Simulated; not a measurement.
# 57SiO₂–27Al₂O₃–16BaO (mol %) glass at different densities

Six cells of 149 atoms were melted with the pair potential of Pedone and co-workers (2006) and cooled at 25 K/ps. Neighbours are counted within 2.4 Å of Al and 2.2 Å of Si in all cells; bars show the error that counting so few atoms brings.

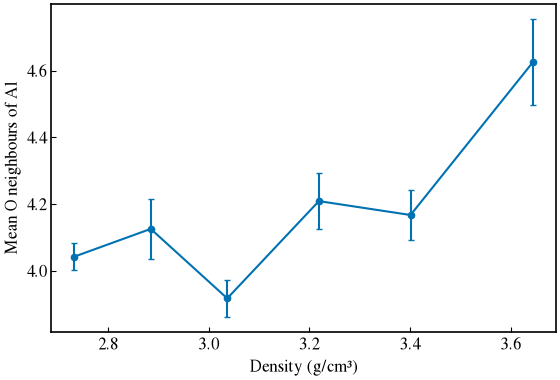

The mean number of O neighbours of an Al atom rises from 4.04 at 2.733 g/cm³ to 4.62 at 3.644 g/cm³. Every Si atom has four O neighbours in all of the cells.

Unless a measurement is named, the values are calculated.

Run times and hardware (Ba7Al24Si25O93, 149 atoms, k-mesh 1×1×1, cutoff 420 eV), on shared hosts:

| run | level | hardware | wall time |
| --- | --- | --- | --- |
| SCF and DOS | PBE | 4 threads of Arm Neoverse V2 | 78 s |
| SCF | PBE | 8 threads of Arm Neoverse V1 | 29 s |
| SCF | PBE | 4 threads of Arm Neoverse V1 | 33 s |
| SCF | PBE | 8 threads of Intel Xeon Platinum 8581C at 2.30GHz (Emerald Rapids) | 11 s |
| SCF | RPBE | 8 threads of Arm Neoverse V2 | 14 s |
| SCF | revPBE | 4 threads of Arm Neoverse V2 | 33 s |
